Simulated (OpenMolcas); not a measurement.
# C5H6S (3-methylthiophene): a chain of runs

Wanted: the energy (HF/ANO-XS-MB), then the energy (CASSCF(8,8)/ANO-XS-VDZ), then a single-point energy (CASPT2(8,8)/ANO-XS-VDZ) of C5H6S (3-methylthiophene). 

Program for the calculation: OpenMolcas 26.06.

### Step 1. The structure to begin with

The species is C5H6S (12 atoms), meant as a singlet with charge 0. As SMILES, `Cc1ccsc1`. Geometry: relaxed at GFN2-xTB.

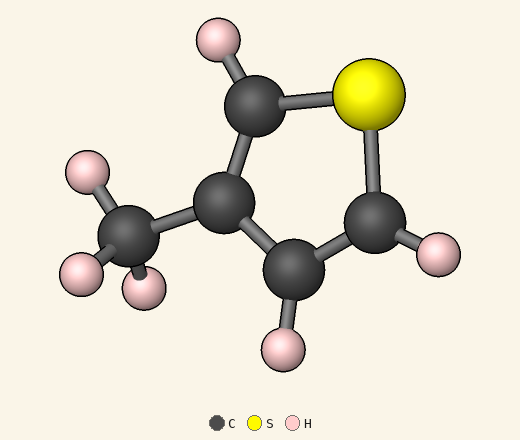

Viewed from a chosen angle; carbon dark grey, sulfur yellow, hydrogen pink.

### Step 2. The energy at HF/ANO-XS-MB (DKH2) (run 1)

input.xyz

```xyz
12

C     -0.557850    -0.594560     1.528530
C     -0.161900     0.028580     0.231050
C      0.771200    -0.556630    -0.667540
C      0.974320     0.189310    -1.779530
S      0.035960     1.630710    -1.769570
C     -0.635500     1.210980    -0.240970
H     -1.291860     0.021700     2.042540
H     -0.984960    -1.582490     1.357460
H      0.313870    -0.711550     2.171880
H      1.262380    -1.494890    -0.479210
H      1.618640    -0.012890    -2.611860
H     -1.344320     1.871730     0.217210
```

step1.inp

```
* C5H6S Hartree-Fock

&GATEWAY
  COORD=input.xyz
  BASIS=ANO-XS-MB
  GROUP=NoSym

&SEWARD
  RELATIVISTIC=R02E00

&SCF
  PRORBITALS=0
```

The run is started by

```
$ export MOLCAS_MEM=1860
$ pymolcas step1.inp > step1.log
```

What it wrote, cut to the lines that bear on the results:

```text
--- Start Module: gateway ---
[...]
--- Stop Module: gateway /rc=_RC_ALL_IS_WELL_ ---
--- Start Module: seward ---
[...]
      Basis functions           40
--- Stop Module: seward /rc=_RC_ALL_IS_WELL_ ---
[...]
--- Start Module: scf ---
[...]
       Convergence after  10 Iterations
[...]
::    Total SCF energy                               -590.8845918044
[...]
      Total spin, S                                     0.0000000000
[...]
      Total electronic charge=   52.000000
      Total            charge=   -0.000000
[...]
      Dipole Moment (debye):
      Origin of the operator (angstrom)=    0.0551    0.5463   -0.6631
                   X= -3.1560E-02               Y= -1.5461E-01               Z=  2.2209E-01           Total=  2.7244E-01
      Quadrupole Moment (debye*angstrom):
[...]
--- Stop Module: scf /rc=_RC_ALL_IS_WELL_ ---
[...]
```

Run time: 2.2 s. Hardware: 1 thread of Arm Neoverse V1, shared host; peak memory 0.38 GiB.

### Step 3. The energy at CASSCF(8,8)/ANO-XS-VDZ (DKH2, RICD fitting) (run 2)

input.xyz is that of step 2.

step2.inp

```
* C5H6S CASSCF

&GATEWAY
 Coord=input.xyz
 Basis=ANO-XS-MB
 Group=NoSym

&SEWARD
 Relativistic=R02E00

&RASSCF
 FileOrb=$CurrDir/step1.ScfOrb
 Spin=1
 Nactel=8 0 0
 Inactive=22
 Ras2=8
 OrbListing=Nothing
>>> COPY $Project.RunFile RUNFIL1
>>> COPY $Project.RasOrb INPORB

&GATEWAY
 Coord=input.xyz
 Basis=ANO-XS-VDZ
 Group=NoSym
 RICD

&SEWARD
 Relativistic=R02E00
>>> COPY $Project.RunFile RUNFIL2

&EXPBAS

&RASSCF
 FileOrb=$Project.ExpOrb
 Spin=1
 Nactel=8 0 0
 Inactive=22
 Ras2=8
 OrbListing=Nothing
 OrbAppear=Compact
```

The run is started by

```
$ export MOLCAS_MEM=1860
$ pymolcas step2.inp > step2.log
```

What it wrote, cut to the lines that bear on the results:

```text
--- Start Module: gateway ---
[...]
--- Stop Module: gateway /rc=_RC_ALL_IS_WELL_ ---
[...]
      Basis functions           40
[...]
      Number of active orbitals                  8
[...]
      Spin quantum number                      0.0
[...]
      Active orbitals                            8
[...]
      Number of CSFs                          1764
[...]
      Number of root(s) required                 1
[...]
      Convergence after 16 iterations
[...]
      printout of CI-coefficients larger than  0.05 for root  1
      energy=    -590.969968
      conf/sym  11111111     Coeff  Weight
             1  22220000   0.94817 0.89902
            18  22202000  -0.05966 0.00356
            20  22200200  -0.09373 0.00879
            29  22udud00  -0.15543 0.02416
            58  22022000  -0.15175 0.02303
            60  22020200  -0.06634 0.00440
[...]
      Natural orbitals and occupation numbers for root  1
      sym 1:   1.971833   1.978428   1.899629   1.941348   0.098159   0.061084   0.025959   0.023559
      ************************************************************************************************************************
      *                                                    Final results                                                     *
[...]
::    RASSCF root number  1 Total energy:   -590.96996825
[...]
      Basis functions           70
[...]
--- Start Module: expbas ---
[...]
--- Stop Module: expbas /rc=_RC_ALL_IS_WELL_ ---
--- Start Module: rasscf ---
[...]
      Convergence after 13 iterations
[...]
      Natural orbitals and occupation numbers for root  1
      sym 1:   1.970911   1.977992   1.905071   1.946094   0.093444   0.055534   0.026631   0.024323
      ************************************************************************************************************************
      *                                                    Final results                                                     *
[...]
::    RASSCF root number  1 Total energy:   -591.44415737
[...]
      Total electronic charge=   52.000000
      Total            charge=   -0.000000
[...]
      Dipole Moment (debye):
      Origin of the operator (angstrom)=    0.0551    0.5463   -0.6631
                   X=  1.2524E-01               Y= -1.1638E+00               Z=  1.0251E+00           Total=  1.5560E+00
      Quadrupole Moment (debye*angstrom):
[...]
--- Stop Module: rasscf /rc=_RC_ALL_IS_WELL_ ---
[...]
```

It took 6.6 s on 1 thread of Arm Neoverse V1, shared host; peak memory 0.38 GiB.

### Step 4. A single-point energy at CASPT2(8,8)/ANO-XS-VDZ (DKH2, RICD fitting, ipea shift 0.25 Eh, pt2 variant SS) (run 3)

input.xyz is that of step 3.

step3.inp

```
>>> EXPORT MOLCAS_PRINT=2
&GATEWAY
Coord=input.xyz
Basis=ANO-XS-VDZ
Group=NoSym
RICD
&SEWARD
Relativistic=R02E00
&RASSCF
FileOrb=$CurrDir/step2.RasOrb
Spin=1
Nactel=8 0 0
Inactive=22
Ras2=8
OrbListing=Nothing
OrbAppear=Compact
&CASPT2
Imaginary=0.2
```

The run is started by

```
$ export MOLCAS_MEM=1860
$ pymolcas step3.inp > step3.log
```

What it wrote, cut to the lines that bear on the results:

```text
--- Start Module: gateway ---
[...]
--- Stop Module: gateway /rc=_RC_ALL_IS_WELL_ ---
[...]
      Basis functions           70
[...]
--- Start Module: rasscf ---
[...]
      Number of active orbitals                  8
[...]
      Spin quantum number                      0.0
[...]
      Active orbitals                            8
[...]
      Number of CSFs                          1764
[...]
      Number of root(s) required                 1
[...]
      Convergence after  6 iterations
[...]
      printout of CI-coefficients larger than  0.05 for root  1
      energy=    -591.444157
      conf/sym  11111111     Coeff  Weight
             1  22220000  -0.95037 0.90321
            18  22202000   0.06006 0.00361
            20  22200200   0.08607 0.00741
            29  22udud00   0.15324 0.02348
            58  22022000   0.14805 0.02192
            60  22020200   0.06418 0.00412
[...]
      Natural orbitals and occupation numbers for root  1
      sym 1:   1.970913   1.977991   1.905073   1.946100   0.093441   0.055529   0.026631   0.024321
      ************************************************************************************************************************
      *                                                    Final results                                                     *
[...]
::    RASSCF root number  1 Total energy:   -591.44415737
[...]
      Total electronic charge=   52.000000
      Total            charge=   -0.000000
[...]
      Dipole Moment (debye):
      Origin of the operator (angstrom)=    0.0551    0.5463   -0.6631
                   X=  1.2526E-01               Y= -1.1639E+00               Z=  1.0251E+00           Total=  1.5560E+00
      Quadrupole Moment (debye*angstrom):
[...]
--- Stop Module: rasscf /rc=_RC_ALL_IS_WELL_ ---
[...]
--- Start Module: caspt2 ---
[...]
      E2 (Variational):          -0.4027841460
      Total energy:            -591.8469415195
[...]
      Reference weight:           0.86203
[...]
::    CASPT2 Root  1     Total energy:   -591.84694152
[...]
--- Stop Module: caspt2 /rc=_RC_ALL_IS_WELL_ ---
[...]
```

Run time: 5.1 s. Hardware: 1 thread of Arm Neoverse V1, shared host; peak memory 0.083 GiB.

### Step 5. Summary of results

| quantity | value |
| --- | --- |
| run 1, HF/ANO-XS-MB: total energy | -590.88459 Eh |
| run 1, HF/ANO-XS-MB: dipole moment | 0.27 D |
| run 1, HF/ANO-XS-MB: HOMO energy | -11.45 eV |
| run 1, HF/ANO-XS-MB: LUMO energy | 1.57 eV |
| run 1, HF/ANO-XS-MB: HOMO–LUMO gap | 13.02 eV |
| run 2, CASSCF(8,8)/ANO-XS-VDZ: total energy | -591.44416 Eh |
| run 2, CASSCF(8,8)/ANO-XS-VDZ: dipole moment (CASSCF density) | 1.56 D |
| run 3, CASPT2(8,8)/ANO-XS-VDZ: total energy | -591.84694 Eh |
| run 3, CASPT2(8,8)/ANO-XS-VDZ: dipole moment (CASSCF density) | 1.56 D |

What this shows: Mulliken charges (run 2, CASSCF(8,8)/ANO-XS-VDZ) run from -0.52 on C6 to +0.30 on S5; they depend strongly on the basis. Mulliken charges (run 3, CASPT2(8,8)/ANO-XS-VDZ) of the CASSCF density run from -0.52 on C6 to +0.30 on S5.
